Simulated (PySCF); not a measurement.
# Geometry relaxation, with input and output: CH3N

CH3N, SMILES C=N, computed with PBE0/def2-TZVP, RKS (PySCF 2.14.0).

The geometry comes from this level: PBE0-D4/def2-TZVP symmetrised. Figures and captions count atoms from 1; the log counts them from 0 in places.

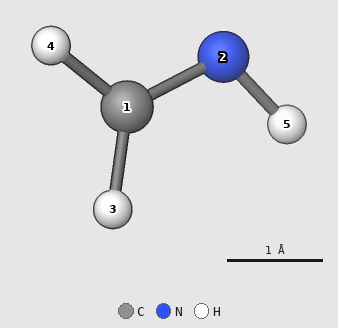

The starting structure (ball-and-stick view, seen at a tilt; atoms are numbered from 1 in the order of the input). Bond lengths as drawn: C–H 1.09 to 1.10 Å, C–N 1.26 Å and H–N 1.02 Å.

Input (job.py)
```python
# C=N
import numpy
from pyscf import gto, dft, symm
from pyscf.hessian import thermo
from pyscf.geomopt.geometric_solver import kernel as optimise

mol = gto.Mole()
mol.atom = 'mol.xyz'
mol.max_memory = 1860
mol.verbose = 3
mol.basis = 'def2-tzvp'
mol.build()

mf = dft.RKS(mol)
mf.xc = 'pbe0'
mf.grids.level = 4
mf.conv_tol = 1e-10
converged, mol_eq = optimise(mf, maxsteps=80)
print('converged:', converged)
print(mol_eq.tostring())

mf.reset(mol_eq)
mol = mol_eq
mf.kernel()
e_tot = mf.e_tot
print('E = %.10f Eh' % e_tot)
hess = mf.Hessian().kernel()
modes = thermo.harmonic_analysis(mol, hess)
print('frequencies (1/cm)', numpy.round(modes['freq_wavenumber'], 1))
symm.geom.TOLERANCE = 1e-3  # for the symmetry number
th = thermo.thermo(mf, modes['freq_au'], 298.15, 101325)
thermo.dump_thermo(mol, th)
```

File mol.xyz
```
5

C     -0.302049    -0.532934     0.124715
N      0.358351     0.507866    -0.139185
H     -1.355049    -0.547034     0.429415
H      0.192651    -1.503334     0.050515
H     -0.218149     1.343366    -0.031885
```

Run as:
```bash
OMP_NUM_THREADS=1 python job.py
```

Output
```
#|     Arguments passed to driver run_optimizer():      |#
customengine              <pyscf.geomopt.geometric_solver.PySCFEngine object>
maxiter                   80
----------------------------------------------------------
Custom engine selected.
Bonds will be generated from interatomic distances less than 1.20 times sum of covalent radii
15 internal coordinates being used (instead of 15 Cartesians)
Internal coordinate system (atoms numbered from 1):
Distance 1-2
Distance 1-3
Distance 1-4
Distance 2-5
Angle 2-1-4
Angle 3-1-4
Angle 1-2-5
Out-of-Plane 1-2-3-4
Dihedral 3-1-2-5
Dihedral 4-1-2-5
Translation-X 1-5
Translation-Y 1-5
Translation-Z 1-5
Rotation-A 1-5
Rotation-B 1-5
Rotation-C 1-5
<class 'geometric.internal.Distance'> : 4
<class 'geometric.internal.Angle'> : 3
<class 'geometric.internal.OutOfPlane'> : 1
<class 'geometric.internal.Dihedral'> : 2
<class 'geometric.internal.TranslationX'> : 1
<class 'geometric.internal.TranslationY'> : 1
<class 'geometric.internal.TranslationZ'> : 1
<class 'geometric.internal.RotationA'> : 1
<class 'geometric.internal.RotationB'> : 1
<class 'geometric.internal.RotationC'> : 1
> ===== Optimization Info: ====
> Job type: Energy minimization
> Maximum number of optimization cycles: 80
> Initial / maximum trust radius (Angstrom): 0.100 / 0.300
> Convergence Criteria:
> Will converge when all 5 criteria are reached:
>  |Delta-E| < 1.00e-06
>  RMS-Grad  < 3.00e-04
>  Max-Grad  < 4.50e-04
>  RMS-Disp  < 1.20e-03
>  Max-Disp  < 1.80e-03
> === End Optimization Info ===

Geometry optimization cycle 1
Cartesian coordinates (Angstrom)
 Atom        New coordinates             dX        dY        dZ
   C  -0.302049  -0.532934   0.124715    0.000000  0.000000  0.000000
   N   0.358351   0.507866  -0.139185    0.000000  0.000000  0.000000
   H  -1.355049  -0.547034   0.429415    0.000000  0.000000  0.000000
   H   0.192651  -1.503334   0.050515    0.000000  0.000000  0.000000
   H  -0.218149   1.343366  -0.031885    0.000000  0.000000  0.000000

WARN: Mole.unit (angstrom) is changed to Bohr

converged SCF energy = -94.5500444544479
--------------- RKS_Scanner gradients ---------------
         x                y                z
0 C     0.0001396377     0.0000083435    -0.0000429594
1 N    -0.0000586324    -0.0000543480     0.0000232256
2 H    -0.0000817946     0.0000316181     0.0000224431
3 H     0.0000027909     0.0000020996    -0.0000010017
4 H    -0.0000023631     0.0000110507    -0.0000011626
----------------------------------------------
cycle 1: E = -94.5500444544  dE = -94.55  norm(grad) = 0.000191522
Step    0 : Gradient = 8.565e-05/1.463e-04 (rms/max) Energy = -94.5500444544
Hessian Eigenvalues: 2.30000e-02 3.19580e-02 5.00000e-02 ... 3.46116e-01 4.42190e-01 7.94506e-01

Geometry optimization cycle 2
Cartesian coordinates (Angstrom)
 Atom        New coordinates             dX        dY        dZ
   C  -0.302237  -0.532778   0.124762   -0.000188  0.000156  0.000047
   N   0.358429   0.507886  -0.139236    0.000078  0.000020 -0.000051
   H  -1.355095  -0.547486   0.429454   -0.000046 -0.000452  0.000039
   H   0.192585  -1.503114   0.050525   -0.000066  0.000220  0.000010
   H  -0.217908   1.343486  -0.031959    0.000241  0.000120 -0.000074
converged SCF energy = -94.5500444458635
--------------- RKS_Scanner gradients ---------------
         x                y                z
0 C    -0.0000467560     0.0000659488     0.0000101795
1 N     0.0000407467    -0.0000188113    -0.0000123136
2 H    -0.0000039456    -0.0000535471     0.0000037310
3 H     0.0000031884     0.0000164603    -0.0000016105
4 H     0.0000064016    -0.0000112887     0.0000005530
----------------------------------------------
cycle 2: E = -94.5500444459  dE = 8.58446e-09  norm(grad) = 0.000110245
Step    1 : Displace = 2.861e-04/4.684e-04 (rms/max) Trust = 1.000e-01 (=) Grad = 4.930e-05/8.148e-05 (rms/max) E (change) = -94.5500444459 (+8.584e-09) Quality = -0.214
Hessian Eigenvalues: 2.30000e-02 3.19580e-02 5.00000e-02 ... 3.46116e-01 4.42190e-01 7.94506e-01
Converged! =D

converged: True
C          -0.30223738       -0.53277764        0.12476165
N           0.35842938        0.50788635       -0.13923568
H          -1.35509520       -0.54748613        0.42945420
H           0.19258519       -1.50311357        0.05052505
H          -0.21790785        1.34348640       -0.03195906
converged SCF energy = -94.5500444458642
E = -94.5500444459 Eh
frequencies (1/cm) [1070.5 1106.3 1172.2 1367.4 1491.1 1737.4 3033.8 3131.5 3464.5]
temperature 298.1500 [K]
pressure 101325.00 [Pa]
Rotational constants [GHz] 198.25507 35.21028 29.90001
Symmetry number 1
Zero-point energy (ZPE) 0.04004 [Eh]   105119.911 [J/mol]
                           tot       elec      trans        rot        vib
Entropy [J/mol/K]       226.899      0.000    150.760     75.241      0.898
Cv [J/mol/K]             29.263      0.000     12.472     12.472      4.319
Cp [J/mol/K]             37.577      0.000     20.786     12.472      4.319
Internal energy [J/mol]                      3718.434   3718.434 105346.943
Internal energy [Eh]   -94.50709  -94.55004
Enthalpy [J/mol]                             6197.391   3718.434 105346.943
Enthalpy [Eh]          -94.50614
Gibbs free energy [J/mol]                  -38751.626 -18714.761 105079.302
Gibbs free energy [Eh] -94.53191
```

Trajectory as extended XYZ (Å, eV, eV/Å), 2 frames, from step=0 to step=1
```
5
Properties=species:S:1:pos:R:3:forces:R:3 step=0 energy=-2572.83778
C    -0.3020   -0.5329    0.1247   -0.0072  -0.0004   0.0022
N     0.3584    0.5079   -0.1392    0.0030   0.0028  -0.0012
H    -1.3550   -0.5470    0.4294    0.0042  -0.0016  -0.0012
H     0.1927   -1.5033    0.0505   -0.0001  -0.0001   0.0001
H    -0.2181    1.3434   -0.0319    0.0001  -0.0006   0.0001
5
Properties=species:S:1:pos:R:3:forces:R:3 step=1 energy=-2572.83778
C    -0.3022   -0.5328    0.1248    0.0024  -0.0034  -0.0005
N     0.3584    0.5079   -0.1392   -0.0021   0.0010   0.0006
H    -1.3551   -0.5475    0.4295    0.0002   0.0028  -0.0002
H     0.1926   -1.5031    0.0505   -0.0002  -0.0008   0.0001
H    -0.2179    1.3435   -0.0320   -0.0003   0.0006   0.0000
```

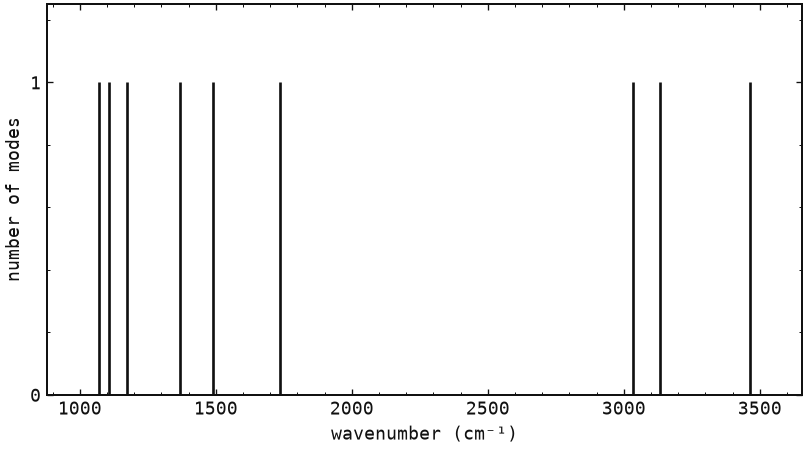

Harmonic vibrational wavenumbers from the force constants; neighbouring modes closer than 11 cm⁻¹ are counted in one stick. 9 modes from 1071 to 3465 cm⁻¹, none imaginary.

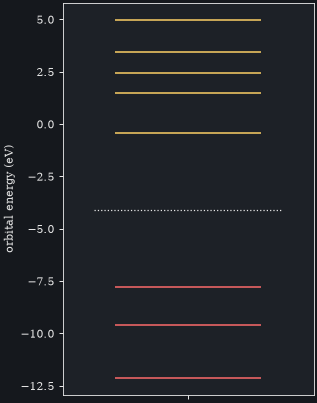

Orbital energies near the frontier; the dotted line parts filled from empty levels, and levels within 0.02 eV of each other stand side by side. Highest filled −7.78 eV, lowest empty −0.44 eV, 7.34 eV apart.

Summary

| quantity | value |
| --- | --- |
| outcome | converged |
| total energy | −94.550044 hartree |
| basis functions | 80 |
| HOMO | −7.78 eV |
| LUMO | −0.44 eV |
| zero-point energy | 0.040038 hartree |
| dipole moment | 2.01 D |
| wavenumbers, lowest and highest | 1071 and 3465 cm⁻¹ |
| hardware | 1 thread of Arm Neoverse V1, 24 GiB of memory available, shared host |
| wall time | 96 s |
| peak memory | 1.1 GiB |
